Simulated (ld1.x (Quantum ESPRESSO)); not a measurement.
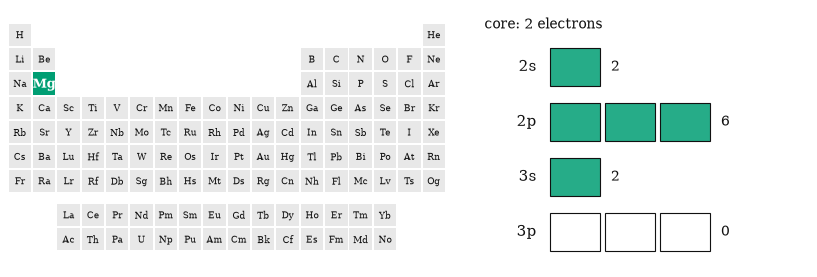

Fig. 1: Left, the place of magnesium in the periodic table; right, the valence shells of the reference configuration: a box for each of the 2l + 1 orbitals, shaded by the share of the shell that is filled, with the electron count at the right.

Pseudopotential generation: Mg (part 1 of 2)

Magnesium (Mg, Z = 12), core [He], reference valence 2s2 2p6 3s2 3p0, valence charge 10. Computed at this level: TM potential, PBEsol, scalar-relativistic, made with ld1.x (Quantum ESPRESSO) 7.5.

## Input file
```
 &input
   title='Mg', zed=12., rel=1, dft='PBESOL', iswitch=3,
   config='[Ne] 3s2 3p0 3d-2',
   nld=3, rlderiv=1.00, eminld=-8.0, emaxld=5.0, deld=0.04
 /
 &inputp
   pseudotype=2, tm=.true., lloc=0,
   nlcc=.false.,
   file_pseudopw='Mg.UPF', file_wfcaegen='ae.wfc', file_wfcncgen='nc.wfc', file_beta='beta', file_chi='chi'
 /
3
2P  2  1   6.00   0.00  0.60  0.60  0.0
3D  3  2  -2.00   0.10  0.90  0.90  0.0
2S  1  0   2.00   0.00  0.70  0.70  0.0
 &test
   configts(1)='2s2 2p6 3s2 3p0'
 /
```

## Input of the test run
```
 &input
   title='Mg', zed=12., rel=1, dft='PBESOL', iswitch=2,
   config='[Ne] 3s2 3p0 3d-2'
 /
 &test
   file_pseudo='Mg.UPF', nconf=8,
   configts(1)='2s2 2p6 3s2 3p0',
   configts(2)='2s2 2p6 3s1 3p0',
   configts(3)='2s2 2p6 3s0 3p0',
   configts(4)='2s2 2p6 3s1.5 3p0',
   configts(5)='2s1 2p6 3s2 3p0',
   configts(6)='2s2 2p6 3s1 3p1',
   configts(7)='2s2 2p5 3s2 3p0',
   configts(8)='2s2 2p6 3s0 3p2'
 /
```

Hardware: 1 CPU thread, shared host.

Command:
```bash
ld1.x < Mg.in > Mg.out
```

## Log
```
     Program LD1 v.7.5
     --------------------------- All-electron run ----------------------------

     Mg
     scalar relativistic calculation

     atomic number is 12.00
     dft =PBESOL   lsd =0 sic =0 latt =0  beta=0.20 tr2=1.0E-14
     Exchange-correlation= PBESOL
                           (   1   4  10   8   0   0   0)
     mesh =1129 r(mesh) = 100.99726 a.u. xmin = -7.00 dx = 0.01250
     1 Ry =  13.60569312 eV, c = 137.03599908

     n l     nl                  e(Ry)          e(Ha)          e(eV)
     1 0     1S 1( 2.00)       -92.3614       -46.1807     -1256.6411
     2 0     2S 1( 2.00)        -5.8500        -2.9250       -79.5934
     2 1     2P 1( 6.00)        -3.4214        -1.7107       -46.5510
     3 0     3S 1( 2.00)        -0.3439        -0.1720        -4.6792
     3 1     3P 1( 0.00)        -0.0959        -0.0480        -1.3054

     final scf error:  9.5E-15 reached in  28 iterations

     Etot =    -399.681241 Ry,    -199.840621 Ha,   -5437.940313 eV

     Ekin =     400.031463 Ry,     200.015731 Ha,    5442.705318 eV
     Encl =    -959.622327 Ry,    -479.811163 Ha,  -13056.326892 eV
     Eh   =     191.669192 Ry,      95.834596 Ha,    2607.792209 eV
     Exc  =     -31.759569 Ry,     -15.879784 Ha,    -432.110949 eV

     normalization and overlap integrals

     s(1S/1S) =  1.000000  <r> =   0.1308  <r2> =    0.0231  r(max) =   0.0854
     s(2S/2S) =  1.000000  <r> =   0.6984  <r2> =    0.5875  r(max) =   0.5502
     s(2P/2P) =  1.000000  <r> =   0.6898  <r2> =    0.6120  r(max) =   0.4796
     s(3S/3S) =  1.000000  <r> =   3.1533  <r2> =   11.6604  r(max) =   2.5602
     s(3P/3P) =  1.000000  <r> =   4.5592  <r2> =   25.1389  r(max) =   3.4994

     ------------------------ End of All-electron run ------------------------

     --------------------- Generating NC pseudopotential ---------------------

      Generating local pot.: lloc=0, matching radius rcloc =   0.7000

      Wfc   2P  rcut= 0.601  Using Troullier-Martins method

      Wfc   3D  rcut= 0.896  Using Troullier-Martins method

     ------------------- End of pseudopotential generation -------------------

     --------------------------- All-electron run ----------------------------

     Mg
     scalar relativistic calculation

     atomic number is 12.00
     dft =PBESOL   lsd =0 sic =0 latt =0  beta=0.20 tr2=1.0E-14
     Exchange-correlation= PBESOL
                           (   1   4  10   8   0   0   0)
     mesh =1129 r(mesh) = 100.99726 a.u. xmin = -7.00 dx = 0.01250
     1 Ry =  13.60569312 eV, c = 137.03599908

     n l     nl                  e(Ry)          e(Ha)          e(eV)
     1 0     1S 1( 2.00)       -92.3614       -46.1807     -1256.6411
     2 0     2S 1( 2.00)        -5.8500        -2.9250       -79.5934
     2 1     2P 1( 6.00)        -3.4214        -1.7107       -46.5510
     3 0     3S 1( 2.00)        -0.3439        -0.1720        -4.6792
     3 1     3P 1( 0.00)        -0.0959        -0.0480        -1.3054

     final scf error:  9.5E-15 reached in  28 iterations

     Etot =    -399.681241 Ry,    -199.840621 Ha,   -5437.940313 eV

     Ekin =     400.031463 Ry,     200.015731 Ha,    5442.705318 eV
     Encl =    -959.622327 Ry,    -479.811163 Ha,  -13056.326892 eV
     Eh   =     191.669192 Ry,      95.834596 Ha,    2607.792209 eV
     Exc  =     -31.759569 Ry,     -15.879784 Ha,    -432.110949 eV

     normalization and overlap integrals

     s(1S/1S) =  1.000000  <r> =   0.1308  <r2> =    0.0231  r(max) =   0.0854
     s(2S/2S) =  1.000000  <r> =   0.6984  <r2> =    0.5875  r(max) =   0.5502
     s(2P/2P) =  1.000000  <r> =   0.6898  <r2> =    0.6120  r(max) =   0.4796
     s(3S/3S) =  1.000000  <r> =   3.1533  <r2> =   11.6604  r(max) =   2.5602
     s(3P/3P) =  1.000000  <r> =   4.5592  <r2> =   25.1389  r(max) =   3.4994

     ------------------------ End of All-electron run ------------------------

     Computing logarithmic derivative in   0.99637
     Computing logarithmic derivative in   0.99637
     Computing the partial wave expansion
       no projector for channel:   0
     R is outside the sphere for l=    1 j= 0.00
     R is outside the sphere for l=    2 j= 0.00

     ---------------------- Testing the pseudopotential ----------------------

     Mg
     scalar relativistic calculation

     atomic number is 12.00   valence charge is 10.00
     dft =PBESOL   lsd =0 sic =0 latt =0  beta=0.20 tr2=1.0E-14
     mesh =1129 r(mesh) = 100.99726 xmin = -7.00 dx = 0.01250

     n l     nl             e AE (Ry)        e PS (Ry)    De AE-PS (Ry)
     1 0     2S   1( 2.00)       -5.85000       -5.85016        0.00016
     2 1     2P   1( 6.00)       -3.42144       -3.42157        0.00013
     2 0     3S   1( 2.00)       -0.34392       -0.34547        0.00155
     3 1     3P   1( 0.00)       -0.09594       -0.09600        0.00005

     eps = 6.7E-15  iter = 23

     Etot =    -399.681241 Ry,    -199.840621 Ha,   -5437.940313 eV
     Etotps =  -126.335335 Ry,     -63.167668 Ha,   -1718.879804 eV

     Ekin =      98.945311 Ry,      49.472656 Ha,    1346.219540 eV
     Encl =    -255.390494 Ry,    -127.695247 Ha,   -3474.764684 eV
     Ehrt =      98.527437 Ry,      49.263718 Ha,    1340.534070 eV
     Ecxc =     -16.643274 Ry,      -8.321637 Ha,    -226.443283 eV
     Epseu=     -51.774315 Ry,     -25.887158 Ha,    -704.425447 eV

     ---------------------- End of pseudopotential test ----------------------
```

## Output of the test run (extracts)
```
     ---------------------- Testing the pseudopotential ----------------------

     Mg
     scalar relativistic calculation

     atomic number is 12.00   valence charge is 10.00
     dft =PBESOL   lsd =0 sic =0 latt =0  beta=0.20 tr2=1.0E-14
     mesh =1129 r(mesh) = 100.99726 xmin = -7.00 dx = 0.01250

     n l     nl             e AE (Ry)        e PS (Ry)    De AE-PS (Ry)
     1 0     2S   1( 2.00)       -5.85000       -5.85016        0.00016
     2 1     2P   1( 6.00)       -3.42144       -3.42157        0.00013
     2 0     3S   1( 2.00)       -0.34392       -0.34547        0.00155
     3 1     3P   1( 0.00)       -0.09594       -0.09600        0.00005

     eps = 9.3E-15  iter = 23

     Etot =    -399.681241 Ry,    -199.840621 Ha,   -5437.940313 eV
     Etotps =  -126.335335 Ry,     -63.167668 Ha,   -1718.879805 eV

     Ekin =      98.945311 Ry,      49.472656 Ha,    1346.219539 eV
     Encl =    -255.390494 Ry,    -127.695247 Ha,   -3474.764685 eV
     Ehrt =      98.527437 Ry,      49.263718 Ha,    1340.534071 eV
     Ecxc =     -16.643274 Ry,      -8.321637 Ha,    -226.443283 eV
     Epseu=     -51.774315 Ry,     -25.887158 Ha,    -704.425447 eV

     ---------------------- End of pseudopotential test ----------------------

     ---------------------- Testing the pseudopotential ----------------------

     Mg
     scalar relativistic calculation

     atomic number is 12.00   valence charge is 10.00
     dft =PBESOL   lsd =0 sic =0 latt =0  beta=0.20 tr2=1.0E-14
     mesh =1129 r(mesh) = 100.99726 xmin = -7.00 dx = 0.01250

     n l     nl             e AE (Ry)        e PS (Ry)    De AE-PS (Ry)
     1 0     2S   1( 2.00)       -6.51610       -6.51817        0.00207
     2 1     2P   1( 6.00)       -4.08671       -4.08887        0.00215
     2 0     3S   1( 1.00)       -0.83126       -0.83414        0.00288
     3 1     3P   1( 0.00)       -0.51525       -0.51584        0.00059

     eps = 6.1E-15  iter = 26

     Etot =    -399.099104 Ry,    -199.549552 Ha,   -5430.019939 eV
     Etotps =  -125.751001 Ry,     -62.875500 Ha,   -1710.929529 eV
     dEtot_ae =       0.582137 Ry
     dEtot_ps =       0.584334 Ry,   Delta E=      -0.002198 Ry

     Ekin =      98.762718 Ry,      49.381359 Ha,    1343.735230 eV
     Encl =    -248.658703 Ry,    -124.329351 Ha,   -3383.174005 eV
     Ehrt =      92.343870 Ry,      46.171935 Ha,    1256.402359 eV
     Ecxc =     -16.272729 Ry,      -8.136365 Ha,    -221.401759 eV
     Epseu=     -51.926157 Ry,     -25.963078 Ha,    -706.491355 eV

     ---------------------- End of pseudopotential test ----------------------

     ---------------------- Testing the pseudopotential ----------------------

     Mg
     scalar relativistic calculation

     atomic number is 12.00   valence charge is 10.00
     dft =PBESOL   lsd =0 sic =0 latt =0  beta=0.20 tr2=1.0E-14
     mesh =1129 r(mesh) = 100.99726 xmin = -7.00 dx = 0.01250

     n l     nl             e AE (Ry)        e PS (Ry)    De AE-PS (Ry)
     1 0     2S   1( 2.00)       -7.32461       -7.32957        0.00496
     2 1     2P   1( 6.00)       -4.89325       -4.89854        0.00529  !
     2 0     3S   1( 0.00)       -1.32584       -1.33116        0.00532  !
     3 1     3P   1( 0.00)       -0.93494       -0.93672        0.00178

     eps = 4.4E-15  iter = 14

     Etot =    -398.010118 Ry,    -199.005059 Ha,   -5415.203532 eV
     Etotps =  -124.658128 Ry,     -62.329064 Ha,   -1696.060229 eV
     dEtot_ae =       1.671123 Ry
     dEtot_ps =       1.677208 Ry,   Delta E=      -0.006085 Ry

     Ekin =      98.446915 Ry,      49.223457 Ha,    1339.438509 eV
     Encl =    -240.440006 Ry,    -120.220003 Ha,   -3271.352931 eV
     Ehrt =      85.496707 Ry,      42.748354 Ha,    1163.241961 eV
     Ecxc =     -15.910178 Ry,      -7.955089 Ha,    -216.469004 eV
     Epseu=     -52.251565 Ry,     -26.125783 Ha,    -710.918763 eV

     ---------------------- End of pseudopotential test ----------------------

     ---------------------- Testing the pseudopotential ----------------------

     Mg
     scalar relativistic calculation

     atomic number is 12.00   valence charge is 10.00
     dft =PBESOL   lsd =0 sic =0 latt =0  beta=0.20 tr2=1.0E-14
     mesh =1129 r(mesh) = 100.99726 xmin = -7.00 dx = 0.01250

     n l     nl             e AE (Ry)        e PS (Ry)    De AE-PS (Ry)
     1 0     2S   1( 2.00)       -6.16301       -6.16404        0.00103
     2 1     2P   1( 6.00)       -3.73412       -3.73517        0.00105
     2 0     3S   1( 1.50)       -0.57941       -0.58157        0.00217
     3 1     3P   1( 0.00)       -0.29523       -0.29552        0.00029

     eps = 9.5E-15  iter = 23

     Etot =    -399.451277 Ry,    -199.725638 Ha,   -5434.811491 eV
     Etotps =  -126.104439 Ry,     -63.052220 Ha,   -1715.738300 eV
     dEtot_ae =       0.229964 Ry
     dEtot_ps =       0.230896 Ry,   Delta E=      -0.000932 Ry

     Ekin =      98.874201 Ry,      49.437101 Ha,    1345.252039 eV
     Encl =    -252.231486 Ry,    -126.115743 Ha,   -3431.784192 eV
     Ehrt =      95.549548 Ry,      47.774774 Ha,    1300.017826 eV
     Ecxc =     -16.463187 Ry,      -8.231594 Ha,    -223.993073 eV
     Epseu=     -51.833515 Ry,     -25.916758 Ha,    -705.230900 eV

     ---------------------- End of pseudopotential test ----------------------

     ---------------------- Testing the pseudopotential ----------------------

     Mg
     scalar relativistic calculation

     atomic number is 12.00   valence charge is 10.00
     dft =PBESOL   lsd =0 sic =0 latt =0  beta=0.20 tr2=1.0E-14
     mesh =1129 r(mesh) = 100.99726 xmin = -7.00 dx = 0.01250

     n l     nl             e AE (Ry)        e PS (Ry)    De AE-PS (Ry)
     1 0     2S   1( 1.00)       -7.59786       -7.59334       -0.00452
     2 1     2P   1( 6.00)       -5.18456       -5.18197       -0.00259
     2 0     3S   1( 2.00)       -1.04126       -1.04493        0.00367
     3 1     3P   1( 0.00)       -0.65744       -0.65719       -0.00026

     eps = 8.3E-15  iter = 29

     Etot =    -392.978338 Ry,    -196.489169 Ha,   -5346.742668 eV
     Etotps =  -119.634162 Ry,     -59.817081 Ha,   -1627.705693 eV
     dEtot_ae =       6.702903 Ry
     dEtot_ps =       6.701174 Ry,   Delta E=       0.001730 Ry

     Ekin =     102.926495 Ry,      51.463247 Ha,    1400.386303 eV
     Encl =    -234.656767 Ry,    -117.328384 Ha,   -3192.667962 eV
     Ehrt =      83.466746 Ry,      41.733373 Ha,    1135.622933 eV
     Ecxc =     -15.043300 Ry,      -7.521650 Ha,    -204.674525 eV
     Epseu=     -56.327336 Ry,     -28.163668 Ha,    -766.372443 eV

     ---------------------- End of pseudopotential test ----------------------

     ---------------------- Testing the pseudopotential ----------------------

     Mg
     scalar relativistic calculation

     atomic number is 12.00   valence charge is 10.00
     dft =PBESOL   lsd =0 sic =0 latt =0  beta=0.20 tr2=1.0E-14
     mesh =1129 r(mesh) = 100.99726 xmin = -7.00 dx = 0.01250

     n l     nl             e AE (Ry)        e PS (Ry)    De AE-PS (Ry)
     1 0     2S   1( 2.00)       -6.00295       -6.00472        0.00176
     2 1     2P   1( 6.00)       -3.57327       -3.57524        0.00197
     2 0     3S   1( 1.00)       -0.41340       -0.41562        0.00222
     3 1     3P   1( 1.00)       -0.15111       -0.15155        0.00043

     eps = 7.2E-15  iter = 21

     Etot =    -399.425888 Ry,    -199.712944 Ha,   -5434.466055 eV
     Etotps =  -126.078335 Ry,     -63.039167 Ha,   -1715.383134 eV
     dEtot_ae =       0.255353 Ry
     dEtot_ps =       0.257001 Ry,   Delta E=      -0.001647 Ry

     Ekin =      99.244429 Ry,      49.622214 Ha,    1350.289240 eV
     Encl =    -253.812574 Ry,    -126.906287 Ha,   -3453.295992 eV
     Ehrt =      97.131735 Ry,      48.565867 Ha,    1321.544574 eV
     Ecxc =     -16.546473 Ry,      -8.273236 Ha,    -225.126229 eV
     Epseu=     -52.095452 Ry,     -26.047726 Ha,    -708.794727 eV

     ---------------------- End of pseudopotential test ----------------------
```

(Continued in part 2.) Outcome of the run: generated.

The run behind this took 0.95 s of wall time on one thread (processor not recorded).
